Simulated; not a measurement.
# Geometry relaxation, with input and output: Rb2Ge5 (part 1 of 2)

- system: Rb2Ge5 (7 atoms in the cell)
- method: DFT PBE, scalar-relativistic, plane waves, PAW, no spin polarisation

The structure was made by a generator, so it may or may not be a known phase. Figures and captions count atoms from 1; the log counts them from 0 in places.

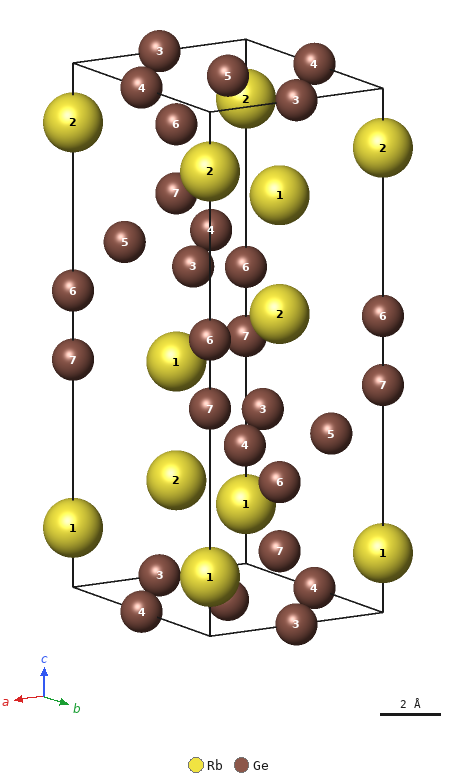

Figure 1. The structure as given in the input (spheres-only view of the cell 3 times as large as that of the calculation, set on its symmetry axes, seen at an oblique angle; atoms are numbered from 1 in the order of the input). An atom can appear more than once, as a periodic image.

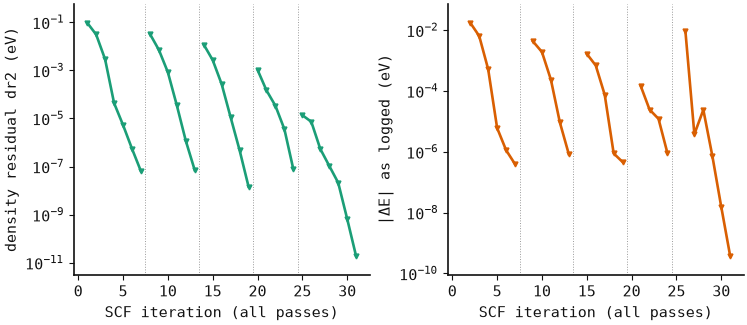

Figure 2. Convergence of the self-consistent field: density residual dr2 and size of the energy change against the SCF iteration. The dotted lines part the SCF passes of the relaxation: geometry steps, rejected trials and re-solves on a re-selected basis. The 5 passes take 5 to 7 iterations each, 31 in all.

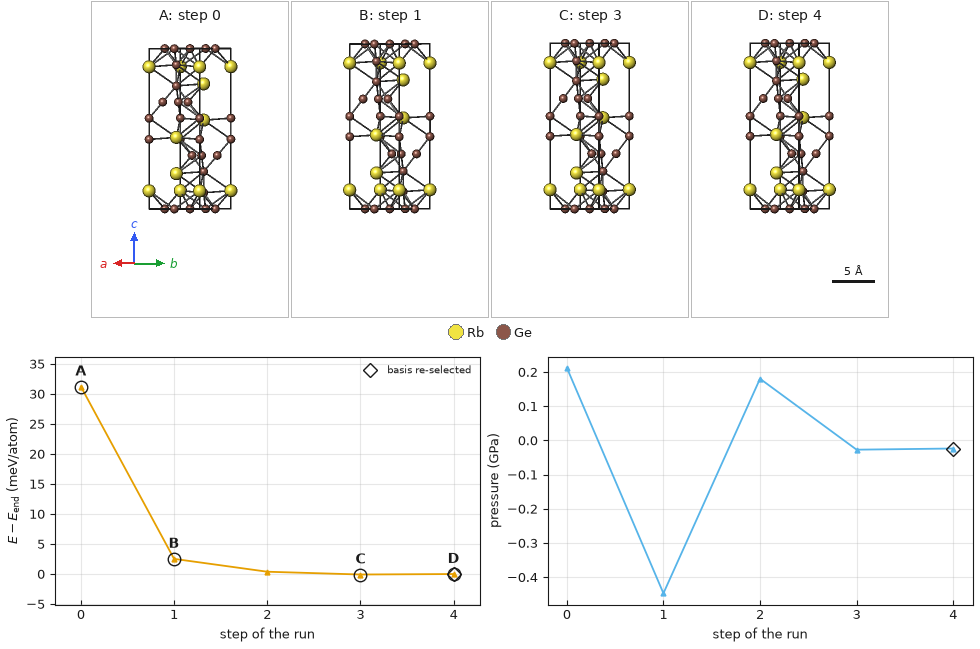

Figure 3. Frames of the relaxation (ball-and-stick view of the cell 3 times as large as that of the calculation, set on its symmetry axes, seen at an oblique angle) above the curves, on which the letters mark them (the first geometry is step 0 here and step 1 in the log).

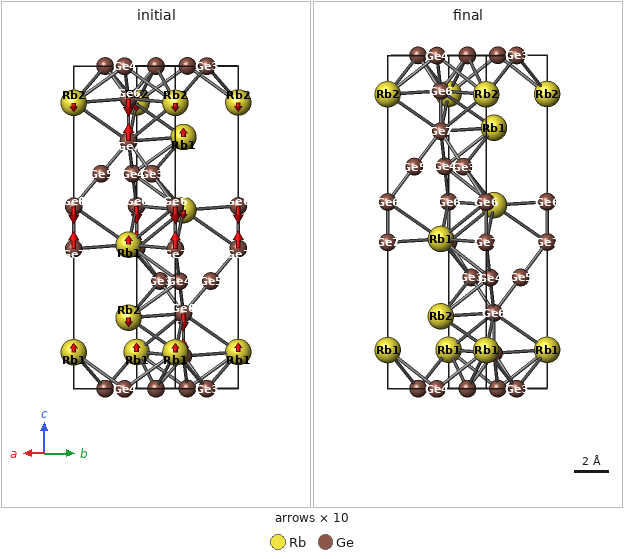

Figure 4. Before (left) and after (right) the relaxation, at one scale (ball-and-stick view of the cell 3 times as large as that of the calculation, set on its symmetry axes, seen at an oblique angle). The red arrows give the displacements (without the part carried along by the change of the cell), magnified 10 times. Over 3 geometry steps the energy falls by 31.3 meV per atom. Largest force component: 1.1 eV/Å at the start, 0.0079 eV/Å at the end. The pressure goes from 0.21 to −0.02 GPa. The largest moves relative to the cell, 0.11 Å, are those of Ge6 and Ge7. Largest moves by element: Ge 0.11 Å, Rb 0.06 Å. The volume changes by −3.0 %, with a = b 6.146 → 5.956 Å (−3.1 %), c 19.323 → 19.962 Å (+3.3 %). Distances before and after: Rb1–Ge6 4.232 → 4.091 Å, Ge6–Ge7 2.547 → 2.413 Å, Rb1–Ge7 3.557 → 3.444 Å, Ge3–Ge6 2.634 → 2.730 Å. Among the angles that change: Rb1–Ge5–Rb2 70.9° → 75.8°, Rb1–Ge5–Rb1 109.1° → 104.2°, Rb1–Ge5–Ge6 115.4° → 118.5°. The space group stays R-3m (No. 166). A last SCF at the same geometry on a re-selected plane-wave basis shifts the energy by +0.1 meV per atom. (Atoms are counted from 1 in the order of the input.)

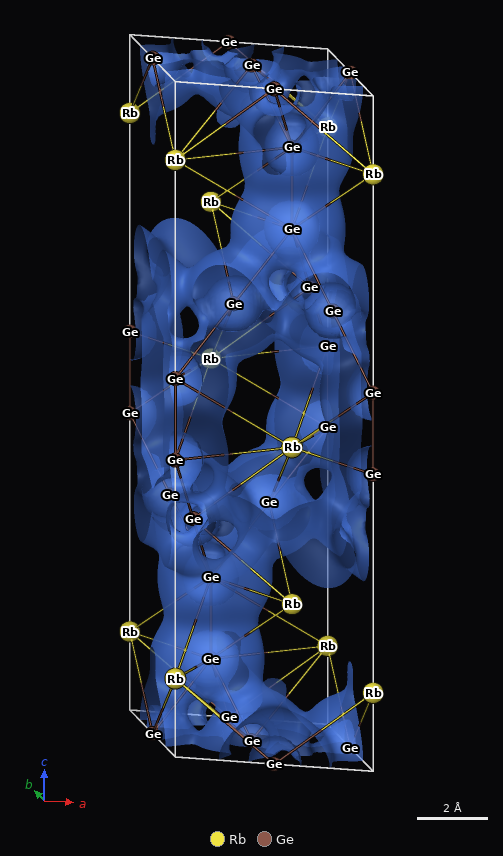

Figure 5. Isosurface of the electron localisation function at 0.4 (blue), seen slightly off an axis. Core shells and regions of very low density are left out. Sticks mark near contacts. The outline is the cell set on symmetry axes. Values along the shortest contacts: Ge–Ge (2.41 Å): the ELF is about 0.55 at the midpoint (no localised pair between them). Rb–Ge (3.44 Å): the ELF peaks at about 0.55 in the valence shell of Ge, 1.2 Å from its nucleus, and drops to about 0.05 between the two atoms (a largely ionic contact). In a PAW calculation such maps are meaningful between the atoms, not at the nuclei.

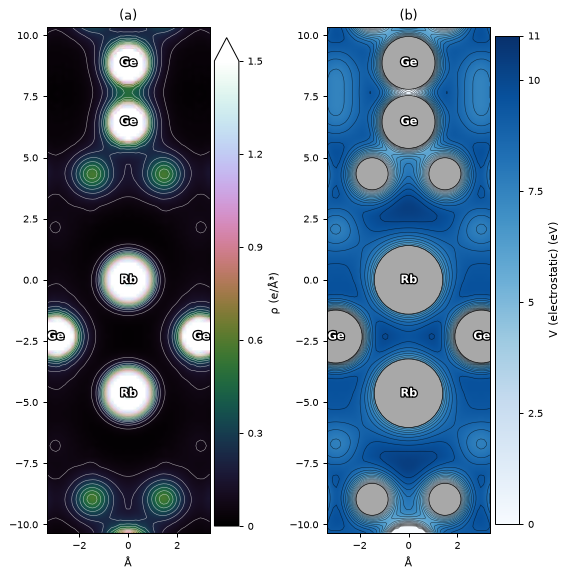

Figure 6. (a) valence pseudo-density; (b) electrostatic potential energy of an electron on the (010) plane of the conventional cell. Grey discs, where drawn, cover atomic cores. Ge–Ge (2.41 Å): ρ is about 0.47 e/Å³ halfway. Rb–Ge (3.77 Å): the density is about 0.05 e/Å³ at the midpoint. Away from the nuclei the density in this plane falls to 0.01 e/Å³ at its lowest. Outside the cores the potential energy rises away from the atoms and is highest about 2.2 Å from the nearest atoms; outside the discs it spans about 10 eV, and its zero is arbitrary.

The input that produced these results follows, with the program's output.

Input
```yaml
crystal:
  lattice:
    - [3.0732275452, 1.7743287505, 6.4410421329]
    - [-3.0732275452, 1.7743287505, 6.4410421329]
    - [0.0, -3.5486575011, 6.4410421329]
  atoms:
    - { symbol: Rb, position: [0.1132759332, 0.1132759332, 0.1132759332] }
    - { symbol: Rb, position: [0.8867240668, 0.8867240668, 0.8867240668] }
    - { symbol: Ge, position: [0.5, 0.5, 0.0] }
    - { symbol: Ge, position: [0.0, 0.5, 0.5] }
    - { symbol: Ge, position: [0.5, 0.0, 0.5] }
    - { symbol: Ge, position: [0.5658948662, 0.5658948662, 0.5658948662] }
    - { symbol: Ge, position: [0.4341051338, 0.4341051338, 0.4341051338] }
basis:
  ecutwfc: 420
kpoints:
  mp_grid: { grid: [6, 6, 6] }
hamiltonian:
  xc: pbe
scf:
  occupations: { method: gaussian, width: 0.01 }
output:
  forces: true
  stress: true
  eigenvalues: true
  write_density: true
  write_potential: true
  elf: true
  volumetric_format: npy
relax:
  adjacent_minimum: "off"
  f_tol: 0.01
  max_steps: 80
  cell: { stress_tol: 0.05 }
```

Launched with:
```bash
dft run input.yaml --threads 1 --pin off --max-ram 2560MiB --backend cpu --events-out ev --progress --plain --runs-dir out
```

What the program printed
```
Engine: dft, x86_64-unknown-linux-gnu
Pseudopotentials: kind: paw
Pseudopotential: Rb, paw, valence charge 9, recommended cutoff 420 eV (normal), Rb.paw
Pseudopotential: Ge, paw, valence charge 14, recommended cutoff 420 eV (normal), Ge.paw
Functional definition: PBE
  parameter kappa = 0.804
  parameter beta = 0.06672455060314922
  exchange = pbe_x(kappa = kappa, mu = beta*pi^2/3)
  correlation = pbe_c(beta = beta)
Crystal: 7 atoms, lattice volume = 210.735 Å³
Basis set: ecut = 420 eV, 4077 PW (Γ), exchange–correlation on 100×100×100 points (8 copies of the dense FFT grid, shifted against one another)
Bands: 53, of which v1, the nominal top of the filled ones, is band 44 counted from 1 (43 counted from 0)
Symmetry: 12 space group operations
Space group: R-3m (ITA 166), of the structure as read, at distance tolerance 6.0e-5 Å
k-points: 32 of 216
Non-local potential: Rb, projectors of the file, l = 0: 3, l = 1: 2, l = 2: 2
Non-local potential: Ge, projectors of the file, l = 0: 2, l = 1: 2, l = 2: 3, l = 3: 1
PAW form: soft (Blöchl's): semilocal exchange-correlation on the pseudo side does not see the compensation charge
PAW one-centre angular grid: Rb, 110 points (default); XC on 64 Gauss nodes
PAW one-centre angular grid: Ge, 590 points (default); XC on 64 Gauss nodes
Initial density: superposition of atomic densities (neutral atoms: chi_scale 0, normalization atom), corrected by the library's trained network
Initial wavefunctions: pseudopotential atomic-orbital guess
Functional: x = pbe(κ = 0.804, μ = 0.2195149727645171), c = pbe(β = 0.06672455060314922)
SCF iter   1: F=—  HF=-28008.714053 eV  |F-HF|=—  |Δ(HF+E_count)|=         —  Δρ=2.84e-3  dr2=9.58e-2  ethr=1.77e-3  ⟨swp⟩=7.0  Hψ=6388  notcnv=0
preconditioner: auto → LDOS  [insulator: Δε(μ)=0.070 eV  Ē_g=9.716 eV  σ=0.010 eV  W_gap=0.83  n_scr=46 (ndim 8)  ℏωp=14.9 eV  f_vac=0.072  D(μ)=1.96/eV (n_scr^D=8)  ε∞_Penn≈3.4  β→1.0]
SCF iter   2: F=—  HF=-28008.696559 eV  |F-HF|=—  |Δ(HF+E_count)|=   1.75e-2  Δρ=2.22e-3  dr2=3.11e-2  ethr=1.09e-4  ⟨swp⟩=3.4  Hψ=2951  notcnv=0  defer=113
SCF iter   3: F=—  HF=-28008.690138 eV  |F-HF|=—  |Δ(HF+E_count)|=   6.42e-3  Δρ=5.23e-4  dr2=2.89e-3  ethr=3.53e-5  ⟨swp⟩=3.0  Hψ=2716  notcnv=0  defer=113
SCF iter   4: F=—  HF=-28008.689618 eV  |F-HF|=—  |Δ(HF+E_count)|=   5.20e-4  Δρ=1.27e-4  dr2=4.38e-5  ethr=3.29e-6  ⟨swp⟩=2.5  Hψ=2058  notcnv=0  defer=113
SCF iter   5: F=—  HF=-28008.689612 eV  |F-HF|=—  |Δ(HF+E_count)|=   6.05e-6  Δρ=5.94e-5  dr2=5.35e-6  ethr=4.98e-8  ⟨swp⟩=2.0  Hψ=2989  notcnv=0  defer=113
SCF iter   6: F=—  HF=-28008.689611 eV  |F-HF|=—  |Δ(HF+E_count)|=   1.13e-6  Δρ=1.51e-5  dr2=5.51e-7  ethr=6.08e-9  ⟨swp⟩=2.0  Hψ=2934  notcnv=0  defer=113
SCF iter   7: F=-28008.689611 eV  HF=-28008.689611 eV  |F-HF|=3.38e-9  |Δ(HF+E_count)|=   3.90e-7  Δρ=4.93e-6  dr2=6.35e-8  ethr=1.14e-10  ⟨swp⟩=15.4  Hψ=12720  notcnv=0
SCF 1 converged in 7 iterations: F = -28008.689611 eV  dr2 = 6.35e-8
  greatest PAW one-centre occupation: 0.998 electrons in one spin orbital (limit 2), on the Ge atom at site 3 (counted from 0), in its partial waves of l = 2
relax step   1: F+E_penalty+E_count = -28008.68961115 eV  Δ(F+E_penalty+E_count) = +0.000e0 eV  max|allowed force component| = 1.140e0 eV/Å  Δτ_max = 0.0000 Å  P = +0.213 GPa  Ω = 210.735 Å³  (7 SCF iters, dr2 threshold 1.00e-7 eV, accepted)
Crystal: 7 atoms, lattice volume = 208.690 Å³
Basis set: ecut = 420 eV, 4049 PW (Γ), exchange–correlation on 100×100×100 points (8 copies of the dense FFT grid, shifted against one another)
Initial density: handed on by an earlier stage of this run
Initial wavefunctions: those handed on with the density
iter 1 solved again at ethr=3.69e-5 eV; its pass at ethr=3.10e-3 eV (dr2=3.24e-2 eV) is discarded
SCF iter   1: F=—  HF=-28008.896869 eV  |F-HF|=—  |Δ(HF+E_count)|=         —  Δρ=3.71e-3  dr2=3.28e-2  ethr=3.69e-5  ⟨swp⟩=3.1  Hψ=8512  notcnv=0
preconditioner: auto → LDOS  [insulator: Δε(μ)=0.101 eV  Ē_g=9.716 eV  σ=0.010 eV  W_gap=0.83  n_scr=46 (ndim 8)  ℏωp=15.0 eV  f_vac=0.061  D(μ)=1.96/eV (n_scr^D=8)  ε∞_Penn≈3.4  β→1.0]
SCF iter   2: F=—  HF=-28008.892621 eV  |F-HF|=—  |Δ(HF+E_count)|=   4.25e-3  Δρ=1.35e-3  dr2=7.09e-3  ethr=3.69e-5  ⟨swp⟩=3.7  Hψ=2949  notcnv=0  defer=6
SCF iter   3: F=—  HF=-28008.890709 eV  |F-HF|=—  |Δ(HF+E_count)|=   1.91e-3  Δρ=4.30e-4  dr2=8.38e-4  ethr=8.05e-6  ⟨swp⟩=3.2  Hψ=3644  notcnv=0  defer=9
SCF iter   4: F=—  HF=-28008.890476 eV  |F-HF|=—  |Δ(HF+E_count)|=   2.33e-4  Δρ=9.46e-5  dr2=3.51e-5  ethr=9.52e-7  ⟨swp⟩=2.0  Hψ=2245  notcnv=0  defer=9
SCF iter   5: F=—  HF=-28008.890485 eV  |F-HF|=—  |Δ(HF+E_count)|=   9.16e-6  Δρ=2.38e-5  dr2=1.18e-6  ethr=3.99e-8  ⟨swp⟩=2.0  Hψ=2681  notcnv=0  defer=9
SCF iter   6: F=-28008.890484 eV  HF=-28008.890484 eV  |F-HF|=6.35e-8  |Δ(HF+E_count)|=   8.23e-7  Δρ=6.55e-6  dr2=6.99e-8  ethr=7.95e-10  ⟨swp⟩=12.1  Hψ=15279  notcnv=0
SCF 2 converged in 6 iterations: F = -28008.890484 eV  dr2 = 6.99e-8
relax step   2: F+E_penalty+E_count = -28008.89048439 eV  Δ(F+E_penalty+E_count) = -2.009e-1 eV  max|allowed force component| = 2.542e-1 eV/Å  Δτ_max = 0.0837 Å  P = -0.447 GPa  Ω = 208.690 Å³  energy of the carried Pulay correction = +1.733e-4 eV  (6 SCF iters, dr2 threshold 7.00e-7 eV, accepted)
Crystal: 7 atoms, lattice volume = 202.657 Å³
Basis set: ecut = 420 eV, 3941 PW (Γ), exchange–correlation on 100×100×100 points (8 copies of the dense FFT grid, shifted against one another)
iter 1 solved again at ethr=1.32e-5 eV; its pass at ethr=3.10e-3 eV (dr2=1.16e-2 eV) is discarded
SCF iter   1: F=—  HF=-28008.907903 eV  |F-HF|=—  |Δ(HF+E_count)|=         —  Δρ=1.85e-3  dr2=1.19e-2  ethr=1.32e-5  ⟨swp⟩=3.6  Hψ=8484  notcnv=0
preconditioner: auto → LDOS  [insulator: Δε(μ)=0.063 eV  Ē_g=20.096 eV  σ=0.010 eV  W_gap=0.83  n_scr=46 (ndim 8)  ℏωp=23.9 eV  f_vac=0.054  D(μ)=1.96/eV (n_scr^D=8)  ε∞_Penn≈2.4  β→1.0]
SCF iter   2: F=—  HF=-28008.906241 eV  |F-HF|=—  |Δ(HF+E_count)|=   1.66e-3  Δρ=7.80e-4  dr2=2.68e-3  ethr=1.32e-5  ⟨swp⟩=3.9  Hψ=2849  notcnv=0  defer=1
SCF iter   3: F=—  HF=-28008.905553 eV  |F-HF|=—  |Δ(HF+E_count)|=   6.88e-4  Δρ=2.31e-4  dr2=2.69e-4  ethr=3.04e-6  ⟨swp⟩=3.3  Hψ=3586  notcnv=0
SCF iter   4: F=—  HF=-28008.905478 eV  |F-HF|=—  |Δ(HF+E_count)|=   7.47e-5  Δρ=5.01e-5  dr2=1.12e-5  ethr=3.05e-7  ⟨swp⟩=2.2  Hψ=3079  notcnv=0
SCF iter   5: F=—  HF=-28008.905477 eV  |F-HF|=—  |Δ(HF+E_count)|=   8.81e-7  Δρ=1.79e-5  dr2=4.79e-7  ethr=7.95e-10  ⟨swp⟩=10.0  Hψ=14785  notcnv=0
SCF iter   6: F=-28008.905477 eV  HF=-28008.905477 eV  |F-HF|=1.07e-8  |Δ(HF+E_count)|=   4.58e-7  Δρ=2.92e-6  dr2=1.46e-8  ethr=5.45e-10  ⟨swp⟩=9.2  Hψ=11900  notcnv=0
SCF 3 converged in 6 iterations: F = -28008.905477 eV  dr2 = 1.46e-8
relax step   3: F+E_penalty+E_count = -28008.90547666 eV  Δ(F+E_penalty+E_count) = -1.499e-2 eV  max|allowed force component| = 1.562e-1 eV/Å  Δτ_max = 0.0343 Å  P = +0.181 GPa  Ω = 202.657 Å³  energy of the carried Pulay correction = +6.947e-4 eV  (6 SCF iters, dr2 threshold 7.00e-7 eV, accepted)
```

Cost: the PBE cell relaxation behind this (7 atoms in its input) took 30 s on one thread of AMD EPYC 9R05 (Zen 5), with a peak memory of 0.7 GiB. The host was shared, so the time is rough. The program was a development build.
